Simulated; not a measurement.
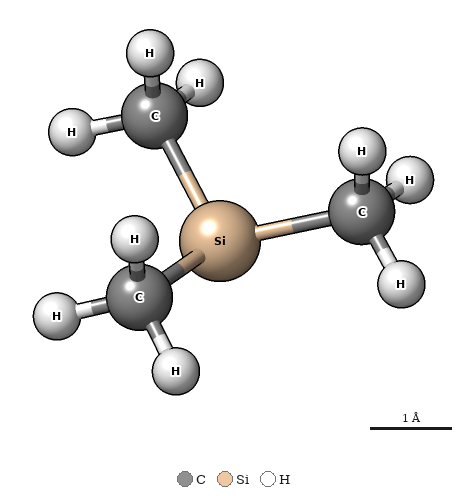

The starting structure (ball-and-stick view, seen at a tilt). Bond lengths as drawn: C–H 1.09 Å and C–Si 1.87 Å.

C3H9Si: geometry relaxation

The run: geometry relaxation of C3H9Si, multiplicity 2. Method and program: B3LYP/def2-SVP, UKS.

Figures and captions count atoms from 1; the log counts them from 0 in places.

Input:
```yaml
crystal:
  periodic: [false, false, false]
  atoms:
    - {symbol: C, position_ang: [-0.956800, 1.082600, -1.038400]}
    - {symbol: Si, position_ang: [-0.338800, -0.014600, 0.348900]}
    - {symbol: C, position_ang: [1.239400, 0.684100, 1.077800]}
    - {symbol: C, position_ang: [-0.051300, -1.756700, -0.277600]}
    - {symbol: H, position_ang: [-1.888100, 0.697200, -1.460900]}
    - {symbol: H, position_ang: [-1.145900, 2.098700, -0.683100]}
    - {symbol: H, position_ang: [-0.221600, 1.141300, -1.845900]}
    - {symbol: H, position_ang: [2.029000, 0.733500, 0.322800]}
    - {symbol: H, position_ang: [1.601800, 0.063500, 1.901200]}
    - {symbol: H, position_ang: [1.081800, 1.694100, 1.464300]}
    - {symbol: H, position_ang: [-0.968800, -2.184000, -0.689800]}
    - {symbol: H, position_ang: [0.706900, -1.767300, -1.065700]}
    - {symbol: H, position_ang: [0.291900, -2.413100, 0.526000]}
basis:
  gaussian:
    orbitals: def2-SVP
magnetization:
  spin_polarized: true
  initial_magnetization: 1
hamiltonian:
  xc: {name: B3LYP}
relax: {}
```

Launched with:
```bash
dft run in.yaml --threads 1 --pin off --max-ram 3480MiB --events-out events.jsonl --progress --plain --runs-dir runs
```

What the program printed:
```
The last accepted step is kept in runs//last_step.txt (removed where the run ends without a failure and the disk answers)
Functional definition: B3LYP
  name "B3LYP"
  parameter a0 = 0.2
  parameter ax = 0.72
  parameter ac = 0.81
  exchange = (1 - a0 - ax)*slater_x + ax*b88_x + a0*exact_x
  correlation = (1 - ac)*vwn_rpa_c + ac*lyp_c
1157 factors; integrals over basis functions are off by at most 3.2e-4 eV
mean field evaluation 1: about -11117.6005 eV, gradient 5.2e1 eV
mean field evaluation 2: about -11111.9050 eV, gradient 5.9e1 eV
mean field evaluation 4: about -11130.7728 eV, gradient 1.0e0 eV
mean field evaluation 8: about -11130.7847 eV, gradient 1.2e-2 eV
mean field -11130.78473356 eV, -409.0487942415 hartree, gradient 4.5e-5 eV, S^2 0.751182; 0 other end points of the search recorded, 0 dependent functions left out
the calculation of the forces begins
reference -11130.78497626 eV, -409.0488031605 hartree; 21, 20 occupied and 84, 85 virtual orbitals, 1157 factors
relax step   1: F+E_penalty+E_count = -11130.78473356 eV  Δ(F+E_penalty+E_count) = +0.000e0 eV  max|allowed force component| = 3.026e-1 eV/Å  Δτ_max = 0.0000 Å  (25 SCF iters, accepted)
these checks for a lower state are left out or cut short: starts, cluster_reference, orbital_swaps, neighbouring_geometries, increment
1157 factors; integrals over basis functions are off by at most 3.4e-4 eV
mean field evaluation 16: about -11130.8042 eV, gradient 1.1e0 eV
mean field -11130.81371133 eV, -409.0498591548 hartree, gradient 3.1e-5 eV, S^2 0.751206; 0 other end points of the search recorded, 0 dependent functions left out
the calculation of the forces begins
reference -11130.81395607 eV, -409.0498681490 hartree; 21, 20 occupied and 84, 85 virtual orbitals, 1157 factors
relax step   2: F+E_penalty+E_count = -11130.81371133 eV  Δ(F+E_penalty+E_count) = -2.898e-2 eV  max|allowed force component| = 1.905e-1 eV/Å  Δτ_max = 0.0234 Å  (25 SCF iters, accepted)
these checks for a lower state are left out or cut short: starts, cluster_reference, orbital_swaps, neighbouring_geometries, increment
1157 factors; integrals over basis functions are off by at most 3.3e-4 eV
mean field -11130.81827953 eV, -409.0500270332 hartree, gradient 3.1e-5 eV, S^2 0.751199; 0 other end points of the search recorded, 0 dependent functions left out
the calculation of the forces begins
reference -11130.81852460 eV, -409.0500360392 hartree; 21, 20 occupied and 84, 85 virtual orbitals, 1157 factors
relax step   3: F+E_penalty+E_count = -11130.81827953 eV  Δ(F+E_penalty+E_count) = -4.568e-3 eV  max|allowed force component| = 4.660e-2 eV/Å  Δτ_max = 0.0166 Å  (26 SCF iters, accepted)
these checks for a lower state are left out or cut short: starts, cluster_reference, orbital_swaps, neighbouring_geometries, increment
1157 factors; integrals over basis functions are off by at most 3.4e-4 eV
mean field -11130.81848906 eV, -409.0500347331 hartree, gradient 1.0e-5 eV, S^2 0.751201; 0 other end points of the search recorded, 0 dependent functions left out
the calculation of the forces begins
reference -11130.81873434 eV, -409.0500437469 hartree; 21, 20 occupied and 84, 85 virtual orbitals, 1157 factors
relax step   4: F+E_penalty+E_count = -11130.81848906 eV  Δ(F+E_penalty+E_count) = -2.095e-4 eV  max|allowed force component| = 1.006e-2 eV/Å  Δτ_max = 0.0028 Å  (23 SCF iters, accepted)
these checks for a lower state are left out or cut short: starts, cluster_reference, orbital_swaps, neighbouring_geometries, increment
1157 factors; integrals over basis functions are off by at most 3.4e-4 eV
mean field evaluation 32: about -11130.8125 eV, gradient 6.6e-2 eV
mean field -11130.81850325 eV, -409.0500352547 hartree, gradient 2.3e-5 eV, S^2 0.751200; 0 other end points of the search recorded, 0 dependent functions left out
the calculation of the forces begins
reference -11130.81874847 eV, -409.0500442663 hartree; 21, 20 occupied and 84, 85 virtual orbitals, 1157 factors
relax step   5: F+E_penalty+E_count = -11130.81850325 eV  Δ(F+E_penalty+E_count) = -1.419e-5 eV  max|allowed force component| = 5.668e-3 eV/Å  Δτ_max = 0.0021 Å  (20 SCF iters, accepted)
```

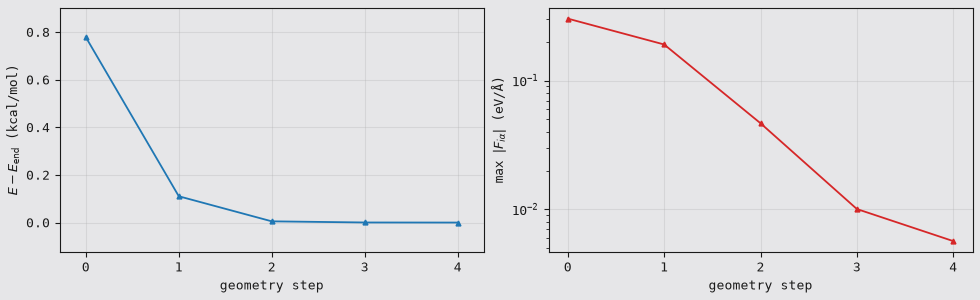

Progress of the relaxation, step by step (the first geometry is step 0 here and step 1 in the log).

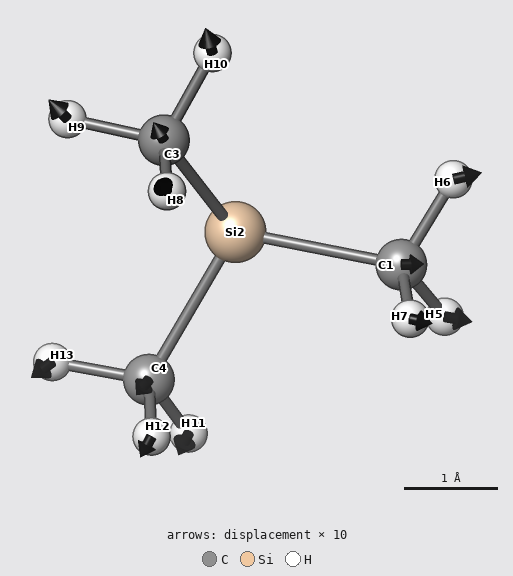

The starting structure with the displacements as black arrows, magnified 10 times (ball-and-stick view, seen at a tilt). The two geometries are laid on each other by the best rigid fit. The energy falls by 0.78 kcal/mol in 4 geometry steps. The largest force component goes from 0.3 to 0.0057 eV/Å. The largest moves after the best rigid fit, 0.032 Å, are those of H5, H6, H9, H10, H11 and H13. Largest moves by element: H 0.032 Å, C 0.025 Å, Si 0.006 Å. Distances before and after: C1–Si2 1.874 → 1.899 Å, C1–H7 1.094 → 1.106 Å, C1–H5 1.093 → 1.102 Å. (Atoms are counted from 1 in the order of the input.)

```
1157 factors; integrals over basis functions are off by at most 3.4e-4 eV
mean field -11130.81850325 eV, -409.0500352547 hartree, gradient 2.3e-5 eV, S^2 0.751200; 1 other end points of the search recorded, 0 dependent functions left out
the calculation of the forces begins
reference -11130.81874847 eV, -409.0500442663 hartree; 21, 20 occupied and 84, 85 virtual orbitals, 1157 factors
Total energy: -11130.81874847 eV, -409.0500442663 hartree
Atom 0 at    -0.972944     1.097855    -1.050446 Å, force     0.002936    -0.000040    -0.002727 eV/Å
Atom 1 at    -0.343304    -0.014725     0.353453 Å, force    -0.001696    -0.000062     0.001748 eV/Å
Atom 2 at     1.254325     0.693601     1.095791 Å, force     0.002622    -0.000009    -0.003035 eV/Å
Atom 3 at    -0.054687    -1.781696    -0.278783 Å, force     0.002810     0.000381    -0.002828 eV/Å
Atom 4 at    -1.911041     0.709833    -1.479187 Å, force     0.002295     0.001113    -0.000507 eV/Å
Atom 5 at    -1.163368     2.123222    -0.694401 Å, force     0.000917    -0.001469    -0.001943 eV/Å
Atom 6 at    -0.228046     1.156609    -1.865937 Å, force    -0.005452     0.000291     0.004708 eV/Å
Atom 7 at     2.051777     0.742927     0.330944 Å, force    -0.004470     0.000083     0.005668 eV/Å
Atom 8 at     1.622253     0.068430     1.925367 Å, force     0.000658     0.001443    -0.002093 eV/Å
Atom 9 at     1.097997     1.712723     1.484833 Å, force     0.001614    -0.001588    -0.001262 eV/Å
Atom 10 at    -0.978569    -2.213996    -0.695870 Å, force     0.002587     0.000211    -0.000244 eV/Å
Atom 11 at     0.712004    -1.790703    -1.075940 Å, force    -0.005054    -0.001009     0.005041 eV/Å
Atom 12 at     0.293105    -2.444780     0.529776 Å, force     0.000232     0.000654    -0.002525 eV/Å
Dipole moment:     0.079262     0.003405    -0.081615 e Å
```

Trajectory as extended XYZ (Å, eV, eV/Å), 5 frames, from step=1 to step=5:
```
13
Properties=species:S:1:pos:R:3:forces:R:3 step=1 energy=-11130.78473
C    -0.9568    1.0826   -1.0384   -0.1440   0.0536   0.0425
Si   -0.3388   -0.0146    0.3489   -0.2203  -0.0080   0.2254
C     1.2394    0.6841    1.0778   -0.0290   0.0295   0.1550
C    -0.0513   -1.7567   -0.2776   -0.0941  -0.0971   0.0821
H    -1.8881    0.6972   -1.4609   -0.2673  -0.0908  -0.1398
H    -1.1459    2.0987   -0.6831   -0.0602   0.2980   0.0762
H    -0.2216    1.1413   -1.8459    0.2766   0.0218  -0.3026
H     2.0290    0.7335    0.3228    0.2968   0.0187  -0.2849
H     1.6018    0.0635    1.9012    0.1256  -0.1610   0.2378
H     1.0818    1.6941    1.4643   -0.0185   0.2922   0.1173
H    -0.9688   -2.1840   -0.6898   -0.2505  -0.1454  -0.1258
H     0.7069   -1.7673   -1.0657    0.2839  -0.0032  -0.2953
H     0.2919   -2.4131    0.5260    0.1008  -0.2084   0.2123
13
Properties=species:S:1:pos:R:3:forces:R:3 step=2 energy=-11130.81371
C    -0.9686    1.0935   -1.0468   -0.0328   0.0502  -0.0585
Si   -0.3329   -0.0143    0.3428   -0.1855  -0.0075   0.1905
C     1.2498    0.6909    1.0909    0.0674   0.0312   0.0388
C    -0.0539   -1.7746   -0.2782    0.0092  -0.0804  -0.0239
H    -1.9058    0.7067   -1.4725   -0.0656  -0.0335  -0.0302
H    -1.1597    2.1160   -0.6903   -0.0089   0.0732   0.0290
H    -0.2298    1.1553   -1.8628    0.0701   0.0161  -0.0956
H     2.0484    0.7422    0.3325    0.0958   0.0116  -0.0714
H     1.6152    0.0674    1.9197    0.0247  -0.0496   0.0565
H     1.0924    1.7070    1.4804   -0.0147   0.0749   0.0235
H    -0.9766   -2.2057   -0.6928   -0.0682  -0.0261  -0.0325
H     0.7099   -1.7893   -1.0731    0.0803  -0.0168  -0.0866
H     0.2912   -2.4359    0.5296    0.0282  -0.0432   0.0603
13
Properties=species:S:1:pos:R:3:forces:R:3 step=3 energy=-11130.81828
C    -0.9718    1.0968   -1.0496   -0.0207   0.0290  -0.0325
Si   -0.3445   -0.0148    0.3547    0.0252   0.0012  -0.0260
C     1.2533    0.6929    1.0945    0.0377   0.0184   0.0238
C    -0.0544   -1.7799   -0.2787    0.0034  -0.0466  -0.0123
H    -1.9104    0.7093   -1.4784    0.0059   0.0033   0.0040
H    -1.1628    2.1224   -0.6938    0.0001  -0.0076  -0.0020
H    -0.2291    1.1580   -1.8677   -0.0064  -0.0118   0.0273
H     2.0537    0.7439    0.3321   -0.0289  -0.0077   0.0056
H     1.6214    0.0682    1.9247   -0.0035   0.0049  -0.0049
H     1.0972    1.7121    1.4842    0.0005  -0.0077  -0.0016
H    -0.9784   -2.2129   -0.6956    0.0060   0.0028   0.0042
H     0.7123   -1.7930   -1.0766   -0.0157   0.0174   0.0195
H     0.2930   -2.4437    0.5298   -0.0037   0.0045  -0.0052
13
Properties=species:S:1:pos:R:3:forces:R:3 step=4 energy=-11130.81849
C    -0.9732    1.0980   -1.0505   -0.0010   0.0056  -0.0091
Si   -0.3426   -0.0147    0.3527   -0.0057  -0.0002   0.0059
C     1.2545    0.6937    1.0960    0.0101   0.0036   0.0015
C    -0.0548   -1.7820   -0.2788    0.0035  -0.0087  -0.0053
H    -1.9114    0.7104   -1.4795    0.0027  -0.0013   0.0032
H    -1.1638    2.1235   -0.6948    0.0014  -0.0036   0.0019
H    -0.2294    1.1578   -1.8669    0.0002  -0.0019   0.0034
H     2.0529    0.7437    0.3325   -0.0037  -0.0013  -0.0003
H     1.6226    0.0688    1.9258   -0.0034  -0.0002  -0.0027
H     1.0985    1.7128    1.4853   -0.0025  -0.0029  -0.0019
H    -0.9785   -2.2147   -0.6958    0.0010   0.0038   0.0018
H     0.7117   -1.7927   -1.0760   -0.0014   0.0030   0.0020
H     0.2929   -2.4454    0.5296   -0.0011   0.0042  -0.0002
13
Properties=species:S:1:pos:R:3:forces:R:3 step=5 energy=-11130.81850
C    -0.9729    1.0979   -1.0504    0.0029   0.0000  -0.0027
Si   -0.3433   -0.0147    0.3535   -0.0017  -0.0001   0.0017
C     1.2543    0.6936    1.0958    0.0026   0.0000  -0.0030
C    -0.0547   -1.7817   -0.2788    0.0028   0.0004  -0.0028
H    -1.9110    0.7098   -1.4792    0.0023   0.0011  -0.0005
H    -1.1634    2.1232   -0.6944    0.0009  -0.0015  -0.0019
H    -0.2280    1.1566   -1.8659   -0.0055   0.0003   0.0047
H     2.0518    0.7429    0.3309   -0.0045   0.0001   0.0057
H     1.6223    0.0684    1.9254    0.0007   0.0014  -0.0021
H     1.0980    1.7127    1.4848    0.0016  -0.0016  -0.0013
H    -0.9786   -2.2140   -0.6959    0.0026   0.0002  -0.0002
H     0.7120   -1.7907   -1.0759   -0.0051  -0.0010   0.0050
H     0.2931   -2.4448    0.5298    0.0002   0.0007  -0.0025
```

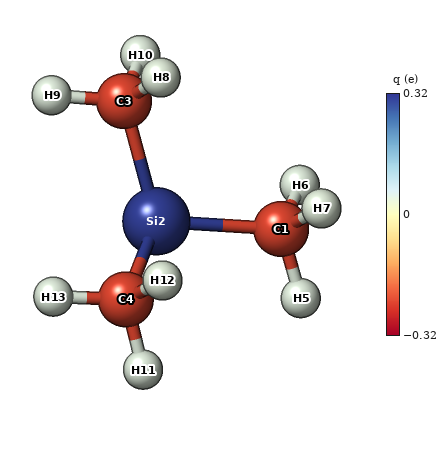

Mulliken charges, as the colour of each atom (ball-and-stick view, seen at a tilt; atoms are numbered from 1 in the order of the input). By element: C −0.23, Si +0.31 and H +0.04 e.

Results in brief:

| quantity | value |
| --- | --- |
| outcome | converged |
| total energy | −409.050044 hartree |
| basis functions | 105 |
| largest force | 0.007 eV/Å |
| ⟨S²⟩ | 0.751 |
| SCF solution under orbital rotations | stable |
| dipole moment | 0.55 D |
| hardware | 1 thread of Arm Neoverse V1, 112 GiB of memory available, shared host |
| wall time | 48 s |
| peak memory | 0.29 GiB |
